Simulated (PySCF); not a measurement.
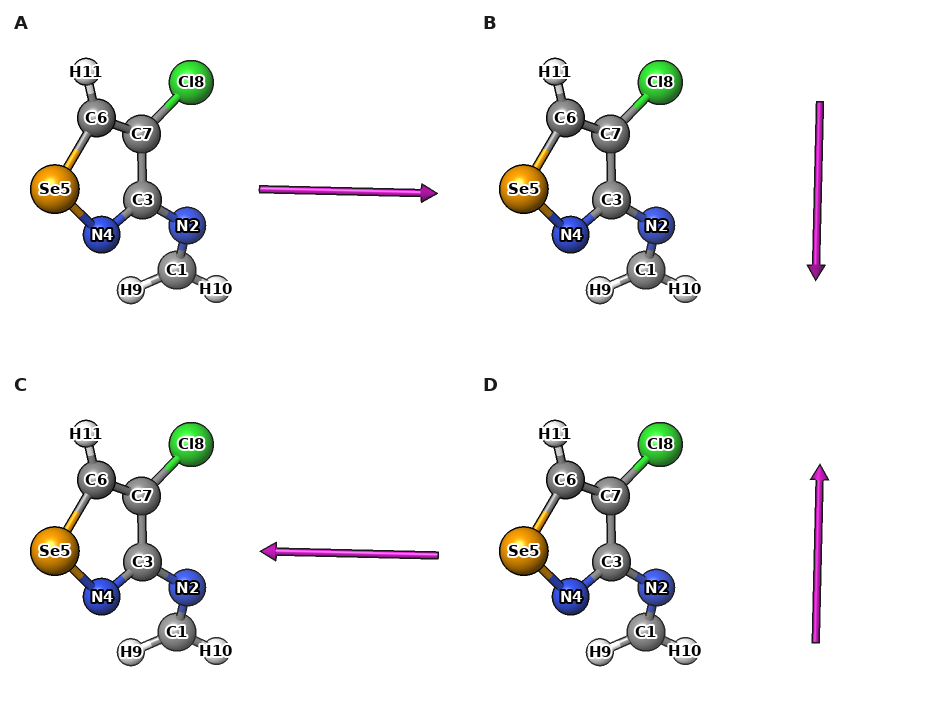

The same molecule four times, each with an arrow. The geometry was computed by an optimisation with GFN2-xTB. No frequency run is at hand to confirm it as a minimum. Properties computed with PBE0/pcSseg-1, gas phase (PySCF 2.14.0).

> Which arrow points along the dipole moment, from the negative to the positive end?

C. The dipole moment is 1.48 D; it points from the side of H10 to the side of Se5 (the outermost atoms at the two ends).

The geometry is semi-empirical. Around Se such bond lengths and angles can be off by a tenth of an ångström or more and by several degrees, and values that hang on the shape move with them.

Cost: the PBE0/pcSseg-1 NMR shielding run behind this (11 atoms in its input) took 74 s (wall time) on one thread (processor not recorded).
